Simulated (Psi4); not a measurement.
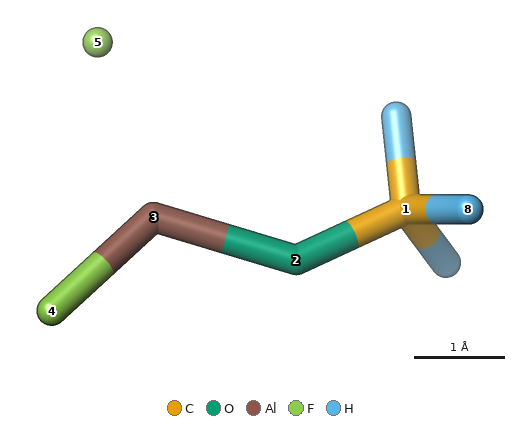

**Figure 1.** The structure as given in the input (stick view, seen at a tilt; atoms are numbered from 1 in the order of the input). Sticks mark near contacts.

CH3AlF2O: single-point calculation (part 1 of 2)

The run: single-point calculation of CH3AlF2O. Method and program: MP2/def2-SVP, UHF (Psi4 1.11).

### Input file (ch3alf2o.inp)
```
memory 1.6 GB

molecule geom {
  0 1
  C     -0.626776     0.728185     1.129429
  O     -0.847576    -0.488815     0.470529
  Al    -0.160176    -1.328815    -0.787371
  F     -0.780376    -2.775215    -1.226571
  F      1.520300    -0.581200    -1.861800
  H      0.221824     1.281685     0.713129
  H     -0.430576     0.543185     2.189529
  H     -1.518876     1.356385     1.052729
  units angstrom
  symmetry c1
}

set basis def2-SVP
set reference uhf
set guess_mix true
set num_frozen_docc 9

set reference uhf
set stability_analysis follow
set max_attempts 5
energy("scf")
set stability_analysis none
set guess read
set guess_mix false

e, wfn = energy("mp2", return_wfn=True)
print_variables()
```

Launched with:
```bash
psi4 -i ch3alf2o.inp -o ch3alf2o.out -n 1
```

### The program's output
```
Psi4 1.11 release

   => Loading Basis Set <=

    Name: DEF2-SVP
    Role: ORBITAL
    Keyword: BASIS

         ---------------------------------------------------------
                                   SCF
                              UHF Reference
                        1 Threads,   1525 MiB Core
         ---------------------------------------------------------

  ==> Geometry <==

    Molecular point group: c1
    Full point group: C1

    Geometry (in Angstrom), charge = 0, multiplicity = 1:

       Center              X                  Y                   Z               Mass
    ------------   -----------------  -----------------  -----------------  -----------------
         C           -0.490481937389     1.722949922641     1.700834281450    12.000000000000
         O           -0.711281937389     0.505949922641     1.041934281450    15.994914619570
         AL          -0.023881937389    -0.334050077359    -0.215965718550    26.981538530000
         F           -0.644081937389    -1.780450077359    -0.655165718550    18.998403162730
         F            1.656594062611     0.413564922641    -1.290394718550    18.998403162730
         H            0.358118062611     2.276449922641     1.284534281450     1.007825032230
         H           -0.294281937389     1.537949922641     2.760934281450     1.007825032230
         H           -1.382581937389     2.351149922641     1.624134281450     1.007825032230

  Running in c1 symmetry.

  Rotational constants: A =      0.15424  B =      0.08875  C =      0.05694 [cm^-1]
  Rotational constants: A =   4624.04065  B =   2660.53226  C =   1706.86941 [MHz]
  Nuclear repulsion =  213.228393115080166

  Charge       = 0
  Multiplicity = 1
  Electrons    = 48
  Nalpha       = 24
  Nbeta        = 24

  ==> Algorithm <==

  SCF Algorithm Type is DF.
  DIIS enabled.
  MOM disabled.
  Fractional occupation disabled.
  Guess Type is SAD.
  Energy threshold   = 1.00e-06
  Density threshold  = 1.00e-06
  Integral threshold = 1.00e-12

  ==> Primary Basis <==

  Basis Set: DEF2-SVP
    Blend: DEF2-SVP
    Number of shells: 41
    Number of basis functions: 89
    Number of Cartesian functions: 94
    Spherical Harmonics?: true
    Max angular momentum: 2

   => Loading Basis Set <=

    Name: (DEF2-SVP AUX)
    Role: JKFIT
    Keyword: DF_BASIS_SCF

  ==> Integral Setup <==

  DFHelper Memory: AOs need 0.030 GiB; user supplied 1.118 GiB.
  SCF_SUBTYPE=INCORE selected. In-core MEM_DF algorithm will be used.
  Using in-core AOs.

  ==> MemDFJK: Density-Fitted J/K Matrices <==

    J tasked:                   Yes
    K tasked:                   Yes
    wK tasked:                   No
    Memory [MiB]:              1144
    Algorithm:                 Core
    Schwarz Cutoff:           1E-12
    Mask sparsity (%):       6.9183
    Fitting Condition:        1E-10

   => Auxiliary Basis Set <=

  Basis Set: (DEF2-SVP AUX)
    Blend: DEF2-UNIVERSAL-JKFIT
    Number of shells: 156
    Number of basis functions: 488
    Number of Cartesian functions: 583
    Spherical Harmonics?: true
    Max angular momentum: 4

  Minimum eigenvalue in the overlap matrix is 1.1464349988E-02.
  Reciprocal condition number of the overlap matrix is 2.2246973724E-03.
    Using symmetric orthogonalization.

  ==> Pre-Iterations <==

  SCF Guess: Superposition of Atomic Densities via on-the-fly atomic UHF (no occupation information).

   -------------------------
    Irrep   Nso     Nmo
   -------------------------
     A         89      89
   -------------------------
    Total      89      89
   -------------------------

  ==> Iterations <==

                           Total Energy        Delta E     RMS |[F,P]|

   @DF-UHF iter SAD:  -553.35986022523275   -5.53360e+02   0.00000e+00
  Mixing beta HOMO/LUMO orbitals (24,25)
   @DF-UHF iter   1:  -554.89061632696269   -1.53076e+00   7.35178e-03 DIIS/ADIIS
   @DF-UHF iter   2:  -554.47569017176545    4.14926e-01   1.05161e-02 DIIS/ADIIS
   @DF-UHF iter   3:  -554.80179453686185   -3.26104e-01   9.56017e-03 DIIS/ADIIS
   @DF-UHF iter   4:  -555.04226178924057   -2.40467e-01   1.42838e-03 DIIS/ADIIS
   @DF-UHF iter   5:  -555.06172240034130   -1.94606e-02   5.27946e-04 DIIS/ADIIS
   @DF-UHF iter   6:  -555.06694486129493   -5.22246e-03   2.78101e-04 DIIS/ADIIS
   @DF-UHF iter   7:  -555.06828848102134   -1.34362e-03   1.53812e-04 DIIS/ADIIS
   @DF-UHF iter   8:  -555.06862036461825   -3.31884e-04   6.38177e-05 DIIS
   @DF-UHF iter   9:  -555.06866206470011   -4.17001e-05   2.13504e-05 DIIS
   @DF-UHF iter  10:  -555.06866706879441   -5.00409e-06   9.30875e-06 DIIS
   @DF-UHF iter  11:  -555.06866860076252   -1.53197e-06   5.45052e-06 DIIS
   @DF-UHF iter  12:  -555.06866932823709   -7.27475e-07   3.24513e-06 DIIS
   @DF-UHF iter  13:  -555.06866966658504   -3.38348e-07   1.22820e-06 DIIS
   @DF-UHF iter  14:  -555.06866970986528   -4.32802e-08   4.32859e-07 DIIS
  Energy and wave function converged.

    Wavefunction stable under totally symmetric rotations.
    Lowest totally symmetric eigenvalue: 0.143743
    Lowest UHF->UHF stability eigenvalues:
       A 0.143743

    Stability analysis over.

  ==> Post-Iterations <==

   @Spin Contamination Metric:   5.962167648E-09
   @S^2 Expected:                0.000000000E+00
   @S^2 Observed:                5.962167648E-09
   @S   Expected:                0.000000000E+00
   @S   Observed:                0.000000000E+00

    Orbital Energies [Eh]
    ---------------------

    Alpha Occupied:

       1A    -58.569826     2A    -26.279820     3A    -26.189078
       4A    -20.572265     5A    -11.306158     6A     -4.991147
       7A     -3.313236     8A     -3.311264     9A     -3.308817
      10A     -1.544886    11A     -1.407701    12A     -1.347814
      13A     -0.935731    14A     -0.711349    15A     -0.677211
      16A     -0.659576    17A     -0.658074    18A     -0.647530
      19A     -0.636939    20A     -0.547919    21A     -0.541076
      22A     -0.539773    23A     -0.491698    24A     -0.483012

    Alpha Virtual:

      25A      0.045148    26A      0.086657    27A      0.164986
      28A      0.191917    29A      0.220771    30A      0.251555
      31A      0.267923    32A      0.303309    33A      0.348088
      34A      0.426836    35A      0.496083    36A      0.562217
      37A      0.592619    38A      0.627250    39A      0.633057
      40A      0.669517    41A      0.682244    42A      0.801498
      43A      0.848287    44A      0.855406    45A      0.882786
      46A      0.910846    47A      1.009362    48A      1.092371
      49A      1.238888    50A      1.292836    51A      1.406993
      52A      1.526733    53A      1.542409    54A      1.554949
      55A      1.584300    56A      1.598193    57A      1.606665
      58A      1.667908    59A      1.733454    60A      1.780394
      61A      1.798836    62A      1.947956    63A      1.984693
      64A      2.012041    65A      2.037555    66A      2.109518
      67A      2.148973    68A      2.277808    69A      2.516852
      70A      2.613803    71A      2.629988    72A      2.987531
      73A      2.997092    74A      3.108764    75A      3.197433
      76A      3.206475    77A      3.377328    78A      3.444044
      79A      3.457852    80A      3.517091    81A      3.527873
      82A      3.533920    83A      3.564886    84A      3.565141
      85A      3.570843    86A      3.586173    87A      3.708382
      88A      3.717510    89A      3.919638

    Beta Occupied:

       1A    -58.569827     2A    -26.279822     3A    -26.189073
       4A    -20.572257     5A    -11.306159     6A     -4.991148
       7A     -3.313237     8A     -3.311265     9A     -3.308818
      10A     -1.544888    11A     -1.407690    12A     -1.347801
      13A     -0.935731    14A     -0.711350    15A     -0.677208
      16A     -0.659577    17A     -0.658074    18A     -0.647525
      19A     -0.636936    20A     -0.547895    21A     -0.541071
      22A     -0.539769    23A     -0.491691    24A     -0.482996

    Beta Virtual:

      25A      0.045147    26A      0.086656    27A      0.164985
      28A      0.191917    29A      0.220770    30A      0.251554
      31A      0.267922    32A      0.303308    33A      0.348089
      34A      0.426833    35A      0.496080    36A      0.562214
      37A      0.592616    38A      0.627250    39A      0.633056
      40A      0.669516    41A      0.682241    42A      0.801498
      43A      0.848286    44A      0.855404    45A      0.882784
      46A      0.910846    47A      1.009361    48A      1.092373
      49A      1.238896    50A      1.292838    51A      1.406996
      52A      1.526736    53A      1.542409    54A      1.554949
      55A      1.584302    56A      1.598195    57A      1.606668
      58A      1.667909    59A      1.733457    60A      1.780395
      61A      1.798838    62A      1.947964    63A      1.984694
      64A      2.012042    65A      2.037555    66A      2.109519
      67A      2.148973    68A      2.277807    69A      2.516852
      70A      2.613803    71A      2.629988    72A      2.987538
      73A      2.997093    74A      3.108771    75A      3.197433
      76A      3.206477    77A      3.377333    78A      3.444045
      79A      3.457851    80A      3.517093    81A      3.527873
      82A      3.533923    83A      3.564888    84A      3.565142
      85A      3.570849    86A      3.586178    87A      3.708388
      88A      3.717515    89A      3.919638

    Final Occupation by Irrep:
              A
    DOCC [    24 ]
    SOCC [     0 ]
    NA   [    24 ]
    NB   [    24 ]

  @DF-UHF Final Energy:  -555.06866970986528

   => Energetics <=

    Nuclear Repulsion Energy =            213.2283931150801664
    One-Electron Energy =               -1197.2503461236919975
    Two-Electron Energy =                 428.9532832987465554
    Total Energy =                       -555.0686697098652758

  UHF NO Occupations:
  HONO-2 :   22  A 2.0000000
  HONO-1 :   23  A 2.0000000
  HONO-0 :   24  A 2.0000000
  LUNO+0 :   25  A 0.0000000
  LUNO+1 :   26  A 0.0000000
  LUNO+2 :   27  A 0.0000000
  LUNO+3 :   28  A 0.0000000

Computation Completed

Properties will be evaluated at   0.000000,   0.000000,   0.000000 [a0]

Properties computed using the SCF density matrix

 Multipole Moments:

 ------------------------------------------------------------------------------------
     Multipole            Electronic (a.u.)      Nuclear  (a.u.)        Total (a.u.)
 ------------------------------------------------------------------------------------

 L = 1.  Multiply by 2.5417464519 to convert [e a0] to [Debye]
 Dipole X            :          1.5396231           -2.1727107           -0.6330876
 Dipole Y            :         -6.8441376            7.3817073            0.5375697
 Dipole Z            :         -6.3656872            7.3557297            0.9900425
 Magnitude           :                                                    1.2922714

 ------------------------------------------------------------------------------------

	total time  =          6 seconds =       0.10 minutes

    SCF Algorithm Type (re)set to DF.

   => Loading Basis Set <=

    Name: DEF2-SVP
    Role: ORBITAL
    Keyword: BASIS

         ---------------------------------------------------------
                                   SCF
                              UHF Reference
                        1 Threads,   1525 MiB Core
         ---------------------------------------------------------

  ==> Geometry <==

    Molecular point group: c1
    Full point group: C1

    Geometry (in Angstrom), charge = 0, multiplicity = 1:

       Center              X                  Y                   Z               Mass
    ------------   -----------------  -----------------  -----------------  -----------------
         C           -0.490481937389     1.722949922641     1.700834281450    12.000000000000
         O           -0.711281937389     0.505949922641     1.041934281450    15.994914619570
         AL          -0.023881937389    -0.334050077359    -0.215965718550    26.981538530000
         F           -0.644081937389    -1.780450077359    -0.655165718550    18.998403162730
         F            1.656594062611     0.413564922641    -1.290394718550    18.998403162730
         H            0.358118062611     2.276449922641     1.284534281450     1.007825032230
         H           -0.294281937389     1.537949922641     2.760934281450     1.007825032230
         H           -1.382581937389     2.351149922641     1.624134281450     1.007825032230

  Running in c1 symmetry.

  Rotational constants: A =      0.15424  B =      0.08875  C =      0.05694 [cm^-1]
  Rotational constants: A =   4624.04065  B =   2660.53226  C =   1706.86941 [MHz]
  Nuclear repulsion =  213.228393115080166
```

The Psi4 run behind this (8 atoms in its input) needed 9.6 s (wall time) on one thread of AMD EPYC 7R43 (Zen 3). The host was shared with other jobs.
